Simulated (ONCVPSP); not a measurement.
# Pseudopotential generation, with input and output: Pb

- system: lead (Pb, Z = 82), core [Xe] 4f14, reference valence 5d10 6s2 6p1.5 (an ion of charge +0.5), valence charge 14.
- method: ONCV potential, PBE, scalar-relativistic, made with ONCVPSP 4.0.1

Input:
```
# ATOM AND REFERENCE CONFIGURATION
# atsym  z   nc   nv     iexc    psfile
  Pb 82.00   12    3        4      upf
#
#   n    l    f
    1    0    2.00
    2    0    2.00
    2    1    6.00
    3    0    2.00
    3    1    6.00
    3    2   10.00
    4    0    2.00
    4    1    6.00
    4    2   10.00
    4    3   14.00
    5    0    2.00
    5    1    6.00
    5    2   10.00
    6    0    2.00
    6    1    1.50
#
# PSEUDOPOTENTIAL AND OPTIMIZATION
# lmax
    2
#
#   l,   rc,      ep,       ncon, nbas, qcut
    0    1.95    0.00    3    6    2.60
    1    2.45    0.00    4    7    3.00
    2    1.35    0.00    4    7    6.50
#
# LOCAL POTENTIAL
# lloc, lpopt,  rc(5),   dvloc0
    4    5    1.15    0.00
#
# VANDERBILT-KLEINMAN-BYLANDER PROJECTORs
# l, nproj, debl
    0    2    2.60
    1    3    1.10
    2    2    1.10
#
# MODEL CORE CHARGE
# icmod, fcfact, rcfact
    3    4.75    1.30
#
# LOG DERIVATIVE ANALYSIS
# epsh1, epsh2, depsh
   -2.00    5.00    0.02
#
# OUTPUT GRID
# rlmax, drl
    6.00    0.01
#
# TEST CONFIGURATIONS
# ncnf
    4
# nvcnf
#   n    l    f
    3
    5    2   10.00
    6    0    2.00
    6    1    2.00
#
    3
    5    2   10.00
    6    0    2.00
    6    1    1.00
#
    3
    5    2   10.00
    6    0    2.00
    6    1    0.00
#
    3
    5    2   10.00
    6    0    0.00
    6    1    4.00
#
```

Launched with:
```bash
oncvpsp.x < Pb.dat > Pb.out
```

The program's output (extracts):
```
ONCVPSP  (Optimized Norm-Conservinng Vanderbilt PSeudopotential)
scalar-relativistic version 4.0.1

#   n    l    f        energy (Ha)
    1    0    2.00    -3.2391689E+03
    2    0    2.00    -5.7946278E+02
    2    1    6.00    -4.9695659E+02
    3    0    2.00    -1.3920329E+02
    3    1    6.00    -1.1555192E+02
    3    2   10.00    -9.1458698E+01
    4    0    2.00    -3.1620573E+01
    4    1    6.00    -2.3871598E+01
    4    2   10.00    -1.4910624E+01
    4    3   14.00    -5.0176691E+00
    5    0    2.00    -5.4317795E+00
    5    1    6.00    -3.2883957E+00
    5    2   10.00    -9.1191141E-01
    6    0    2.00    -5.6864314E-01
    6    1    1.50    -2.3997032E-01

Reference configufation results
  iterations    22
  all-electron total energy (Ha)   -2.08818159D+04

Begin loop to  construct optimized pseudo wave functions
and semi-local pseudopoentials for all angular momenta

   Wellstate for l =  0  n =  8
     eigenvalue =   2.0314
     asymptotic potential =   2.5314
     half-point radius =  3.8445

Calculating optimized projector #   1

 for l=   0

    Fraction of norm inside rc  0.364953
    Optimizing pswf for qcut=   2.60 a_B^-1,  ecut=   3.37 Ha
    Residual kinetic energy error=  2.08D-02 Ha

    Energy error per electron        Cutoff
         Ha          eV             Ha
         0.01000     0.27211        4.43
         0.00100     0.02721       20.60
         0.00010     0.00272       34.23
         0.00001     0.00027       68.62

Calculating optimized projector #   2

 for l=   0

    Fraction of norm inside rc  0.099243
    Optimizing pswf for qcut=   2.60 a_B^-1,  ecut=   3.37 Ha
    Residual kinetic energy error=  1.83D-01 Ha

    Energy error per electron        Cutoff
         Ha          eV             Ha
         0.01000     0.27211        9.96
         0.00100     0.02721       22.61
         0.00010     0.00272       29.56
         0.00001     0.00027       67.95

   Wellstate for l =  1  n =  7
     eigenvalue =   0.8600
     asymptotic potential =   1.3600
     half-point radius =  3.9707

   Wellstate for l =  1  n =  8
     eigenvalue =   1.9600
     asymptotic potential =   2.4600
     half-point radius =  4.3601

Calculating optimized projector #   1

 for l=   1

    Fraction of norm inside rc  0.300443
    Optimizing pswf for qcut=   2.99 a_B^-1,  ecut=   4.48 Ha
    Residual kinetic energy error=  1.59D-03 Ha

    Energy error per electron        Cutoff
         Ha          eV             Ha
         0.01000     0.27211        1.62
         0.00100     0.02721        5.31
         0.00010     0.00272       19.17
         0.00001     0.00027       23.83

Calculating optimized projector #   2

 for l=   1

    Fraction of norm inside rc  0.258869
    Optimizing pswf for qcut=   2.99 a_B^-1,  ecut=   4.48 Ha
    Residual kinetic energy error=  1.13D-02 Ha

    Energy error per electron        Cutoff
         Ha          eV             Ha
         0.01000     0.27211        4.61
         0.00100     0.02721       10.13
         0.00010     0.00272       30.02
         0.00001     0.00027       35.70

Calculating optimized projector #   3

 for l=   1

    Fraction of norm inside rc  0.137103
    Optimizing pswf for qcut=   2.99 a_B^-1,  ecut=   4.48 Ha
    Residual kinetic energy error=  4.87D-02 Ha

    Energy error per electron        Cutoff
         Ha          eV             Ha
         0.01000     0.27211        6.93
         0.00100     0.02721       22.39
         0.00010     0.00272       39.61
         0.00001     0.00027       45.01

   Wellstate for l =  2  n =  6
     eigenvalue =   0.1881
     asymptotic potential =   0.6881
     half-point radius =  5.5666

Calculating optimized projector #   1

 for l=   2

    Fraction of norm inside rc  0.605254
    Optimizing pswf for qcut=   6.49 a_B^-1,  ecut=  21.09 Ha
    Residual kinetic energy error=  4.25D-03 Ha

    Energy error per electron        Cutoff
         Ha          eV             Ha
         0.01000     0.27211       19.17
         0.00100     0.02721       27.44
         0.00010     0.00272       72.01
         0.00001     0.00027       90.04

Calculating optimized projector #   2

 for l=   2

    Fraction of norm inside rc  0.046321
    Optimizing pswf for qcut=   6.49 a_B^-1,  ecut=  21.09 Ha
    Residual kinetic energy error=  6.45D-04 Ha

    Energy error per electron        Cutoff
         Ha          eV             Ha
         0.01000     0.27211       14.67
         0.00100     0.02721       20.10
         0.00010     0.00272       26.26
         0.00001     0.00027       61.96

Construct Vanderbilt / Kleinmman-Bylander projectors

B matrix Hermiticity error, ll=   0
   1   2   -2.2170E-04

  Orthonormal projector coefficients  1.3397E+01  1.7316E+00

B matrix Hermiticity error, ll=   1
   1   2    7.3297E-05
   1   3   -1.2624E-04
   2   3    8.4317E-05

  Orthonormal projector coefficients  3.7646E+01  5.8095E+00  5.7747E-01

B matrix Hermiticity error, ll=   2
   1   2    1.1994E-04

  Orthonormal projector coefficients  6.5426E+00  1.9319E+00

Model core correction analysis
  based on d2Exc/dn_idn_j

d2excae - all-electron derivatives

   -1.951855D-02   -8.962617D-03   -3.809459D-03
   -8.962101D-03   -2.414068D-02   -1.937869D-02
   -3.808743D-03   -1.937722D-02   -2.548762D-02

d2excps - pseudofunction derivatives with no core correction

   -2.960911D-02   -1.096204D-02   -4.418981D-03
   -1.096141D-02   -2.478716D-02   -1.983925D-02
   -4.418229D-03   -1.983788D-02   -2.571353D-02

rms 2nd derivative error    3.519005E-03

rmatch, rhocmatch    1.0663    8.8344

Teter function model core charge with specified parameters

d2excps - pseudofunction derivatives with core correction

   -2.177950D-02   -1.020605D-02   -4.296016D-03
   -1.020551D-02   -2.451247D-02   -1.975310D-02
   -4.295275D-03   -1.975160D-02   -2.567574D-02

rms 2nd derivative error    1.007279E-03

Pseudoatom total energy  -60.459891

Diagnostic tests using Vanderbilt-Kleinman-Bylander pseudopotentials
  1 or more projectors used as specified by nproj input data

   l    rcore       rmatch      e in        delta e   norm test  slope test

   0   1.9510900   2.0103293  -0.5686431   0.0000576   1.0000791   1.0018787
   0   1.9510900   2.0103293   2.0313569  -0.0000095   1.0004685   1.0004685

   1   2.4637608   2.5385659  -0.2399703  -0.0000000   1.0000310   0.9999854
   1   2.4637608   2.5385659   0.8600297   0.0000008   1.0001755   1.0001755
   1   2.4637608   2.5385659   1.9600297   0.0000118   1.0002204   1.0002204

   2   1.3545669   1.3956945  -0.9119114  -0.0000003   1.0001673   1.0001994
   2   1.3545669   1.3956945   0.1880886   0.0000166   1.0003697   1.0003697

 Testing for bound ghosts
   n   l    E NL Schr. Eq   E Basis Diag.   E Cutoff

       0                       -5.894093     32.81  WARNING - GHOST(-)
   1   0       -0.568586       -0.566426     32.81

   2   1       -0.239970       -0.236047     49.55

   3   2       -0.911912       -0.910068    140.62

 Testing for highly-localized positive-energy ghosts
       l    <radius>/rc     E Basis Diag.   E Cutoff

       0        0.793445        5.203280     32.81  WARNING - GHOST(+)

       1        0.307966        0.131356     49.55  WARNING - GHOST(+)

       1        0.421751       20.729975     49.55  WARNING - GHOST(+)

       1        0.699553       58.567521     49.55  WARNING - GHOST(+)

Test configuration 0

   n   l     f        eae           eps        diff
   1   0  2.0000-3239.16890674
   2   0  2.0000 -579.46277859
   2   1  6.0000 -496.95659030
   3   0  2.0000 -139.20329340
   3   1  6.0000 -115.55191714
   3   2 10.0000  -91.45869793
   4   0  2.0000  -31.62057281
   4   1  6.0000  -23.87159821
   4   2 10.0000  -14.91062420
   4   3 14.0000   -5.01766913
   5   0  2.0000   -5.43177953
   5   1  6.0000   -3.28839569
   5   2 10.0000   -0.91191141   -0.91191169   -2.81D-07
   6   0  2.0000   -0.56864314   -0.56858557    5.76D-05
   6   1  1.5000   -0.23997032   -0.23997035   -3.01D-08

    Total energies and differences
      AE_ref= -2.08818159D+04  AE_tst= -2.08818159D+04  dif=  0.00D+00
      PS_ref= -6.04598908D+01  PS_tst= -6.04598908D+01  dif= -6.39D-14
      PSP excitation error=  6.39D-14

Test configuration 1

   n   l     f        eae           eps        diff
   1   0  2.0000-3239.03445423
   2   0  2.0000 -579.32866961
   2   1  6.0000 -496.82245232
   3   0  2.0000 -139.06925552
   3   1  6.0000 -115.41787571
   3   2 10.0000  -91.32467310
   4   0  2.0000  -31.48655995
   4   1  6.0000  -23.73758743
   4   2 10.0000  -14.77662339
   4   3 14.0000   -4.88367876
   5   0  2.0000   -5.29784881
   5   1  6.0000   -3.15438321
   5   2 10.0000   -0.77824862   -0.77875702   -5.08D-04
   6   0  2.0000   -0.44247095   -0.44244305    2.79D-05
   6   1  2.0000   -0.12853929   -0.12852906    1.02D-05

    Total energies and differences
      AE_ref= -2.08818159D+04  AE_tst= -2.08819075D+04  dif= -9.16D-02
      PS_ref= -6.04598908D+01  PS_tst= -6.05515029D+01  dif= -9.16D-02
      PSP excitation error=  3.71D-05

Test configuration 2

   n   l     f        eae           eps        diff
   1   0  2.0000-3239.31894274
   2   0  2.0000 -579.61223514
   2   1  6.0000 -497.10609266
   3   0  2.0000 -139.35262244
   3   1  6.0000 -115.70125137
   3   2 10.0000  -91.60800694
   4   0  2.0000  -31.76984434
   4   1  6.0000  -24.02086295
   4   2 10.0000  -15.05986909
   4   3 14.0000   -5.16689211
   5   0  2.0000   -5.58083460
   5   1  6.0000   -3.43752466
   5   2 10.0000   -1.06031038   -1.05959319    7.17D-04
   6   0  2.0000   -0.70661687   -0.70652152    9.54D-05
   6   1  1.0000   -0.36222222   -0.36224109   -1.89D-05

    Total energies and differences
      AE_ref= -2.08818159D+04  AE_tst= -2.08816658D+04  dif=  1.50D-01
      PS_ref= -6.04598908D+01  PS_tst= -6.03097360D+01  dif=  1.50D-01
      PSP excitation error= -7.55D-05

Test configuration 3

   n   l     f        eae           eps        diff
   1   0  2.0000-3239.65592507
   2   0  2.0000 -579.94728826
   2   1  6.0000 -497.44129063
   3   0  2.0000 -139.68721944
   3   1  6.0000 -116.03586365
   3   2 10.0000  -91.94254402
   4   0  2.0000  -32.10419988
   4   1  6.0000  -24.35518634
   4   2 10.0000  -15.39411758
   4   3 14.0000   -5.50105429
   5   0  2.0000   -5.91422626
   5   1  6.0000   -3.77095058
   5   2 10.0000   -1.39084196   -1.38804885    2.79D-03
   6   0  2.0000   -1.00851265   -1.00822013    2.93D-04

    Total energies and differences
      AE_ref= -2.08818159D+04  AE_tst= -2.08811717D+04  dif=  6.44D-01
      PS_ref= -6.04598908D+01  PS_tst= -5.98153929D+01  dif=  6.44D-01
      PSP excitation error= -3.30D-04

Test configuration 4

   n   l     f        eae           eps        diff
   1   0  2.0000-3239.16593507
   2   0  2.0000 -579.45755194
   2   1  6.0000 -496.95116355
   3   0  2.0000 -139.19920318
   3   1  6.0000 -115.54779933
   3   2 10.0000  -91.45438553
   4   0  2.0000  -31.61698824
   4   1  6.0000  -23.86792373
   4   2 10.0000  -14.90679275
   4   3 14.0000   -5.01382165
   5   0  2.0000   -5.42793484
   5   1  6.0000   -3.28387245
   5   2 10.0000   -0.89844660   -0.90189776   -3.45D-03
   6   1  4.0000   -0.17904677   -0.17892129    1.25D-04

    Total energies and differences
      AE_ref= -2.08818159D+04  AE_tst= -2.08812521D+04  dif=  5.64D-01
      PS_ref= -6.04598908D+01  PS_tst= -5.98956038D+01  dif=  5.64D-01
      PSP excitation error= -4.40D-04
```

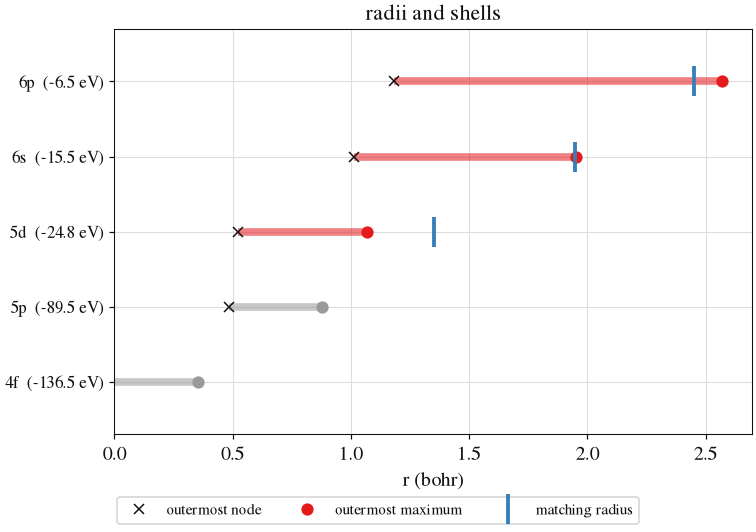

Outer shells of the all-electron reference atom: each bar runs from the outermost node (or the nucleus) to the outermost maximum of u(r); the tick is the radius chosen for the pseudo-wave. Shells without a tick have no pseudo-wave of their own. Levels, nodes and maxima are from ld1.x, scalar-relativistic.

- Radii against the shells: 5d: 1.35 bohr, outside the maximum; 6s: 1.95 bohr, between node and maximum; 6p: 2.45 bohr, between node and maximum.

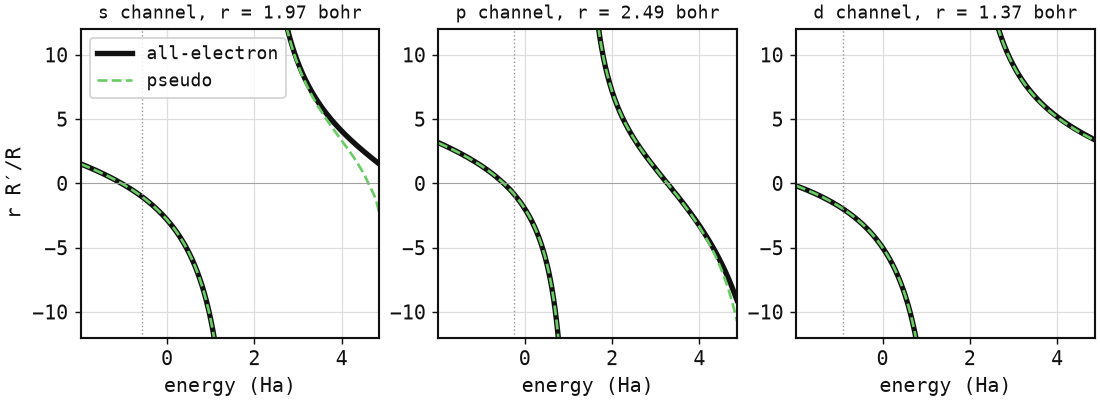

Logarithmic derivatives r R′/R at the test radius against energy, all-electron atom (solid) and pseudo-atom (dashed). Here R(r) is the radial function. The dotted line marks the reference energy of the channel. Not drawn: f: not judged.

- Zeros of the logarithmic derivative: s: all-electron -1.0 Ha, pseudo -1.0 and 4.6 Ha; p: all-electron -0.5 and 3.3 Ha, pseudo -0.5 and 3.3 Ha; d: all-electron nowhere, pseudo nowhere.
- Poles, where the radial function vanishes at the test radius: s: all-electron at 1.8 Ha, pseudo at 1.8 Ha; p: all-electron at 1.2 Ha, pseudo at 1.2 Ha; d: all-electron at 1.6 Ha, pseudo at 1.6 Ha. The potential isn't sound: its ghost test gives GHOST(-) flagged for s at -160.4 eV; GHOST(+) flagged for s at 141.6 eV, p at 3.6 eV (flags above 300 eV left out).

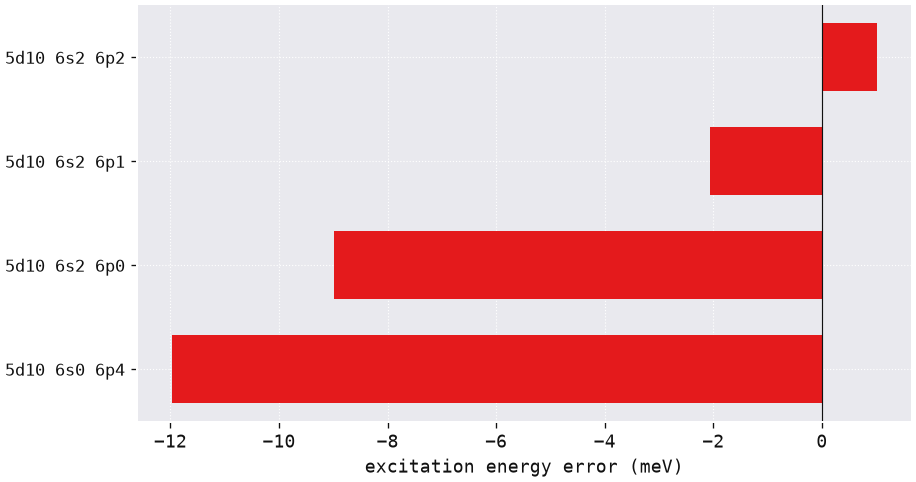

Errors, all-electron minus pseudo, of the energies of valence configurations relative to the unpolarised reference 5d10 6s2 6p1.5.

- Worst configuration: 5d10 6s0 6p4 (neutral): the error is -12 meV on an all-electron energy of +15.34 eV relative to the reference, or 0.078 %.

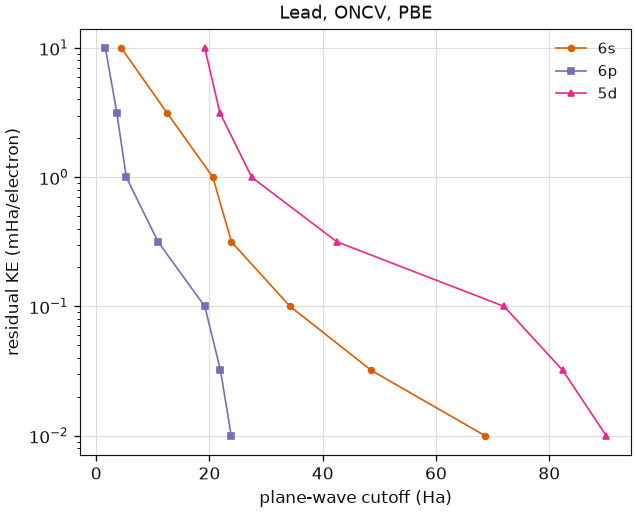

Residual kinetic energy of the pseudo-waves (the first of each channel, and further valence shells) beyond the plane-wave cutoff, as the generator prints it.

- Hardest wave at 1 mHa per electron: 5d, with rc = 1.35 bohr and qcut = 6.5 1/bohr. The optimisation minimises, but can't always remove, the kinetic energy above qcut²/2 = 21.1 Ha, and a larger rc would as a rule soften the wave at some cost in transferability.
- Cutoffs for the occupied states: 27 Ha for 1 mHa and 72 Ha for 0.1 mHa per electron. The first is set by 5d.
- Cutoffs for 1 mHa per electron: 5d: 27 Ha; 6s: 21 Ha; 6p: 5.3 Ha.

Summary:

- outcome: generated, with a ghost state
- cutoffs needed: 27 Ha and 72 Ha (the cutoffs at which the residual kinetic energy of the hardest occupied pseudo-wave falls to 1 and 0.1 mHa per electron)
- ghost test: GHOST(-) flagged for s at -160.4 eV; GHOST(+) flagged for s at 141.6 eV, p at 3.6 eV (flags above 300 eV left out)
- largest excitation error: -12 meV (all-electron minus pseudo) for 5d10 6s0 6p4, out of 4 test configurations
- rms error of d²Exc/dni dnj: 3.52 mHa without and 1.01 mHa with the model core
- range over which the phases arctan(r R′/R) at the test radius agree within 0.05 rad (a looser test near the poles than one of phase shifts): s: up to about 4.0 Ha; p: over the whole range computed; d: over the whole range computed; f: not judged, local potential alone
- hardware: 1 CPU thread, shared host
- wall time: 5 s

Notes:

The potential has a bound ghost state, so it can't be used as it stands.
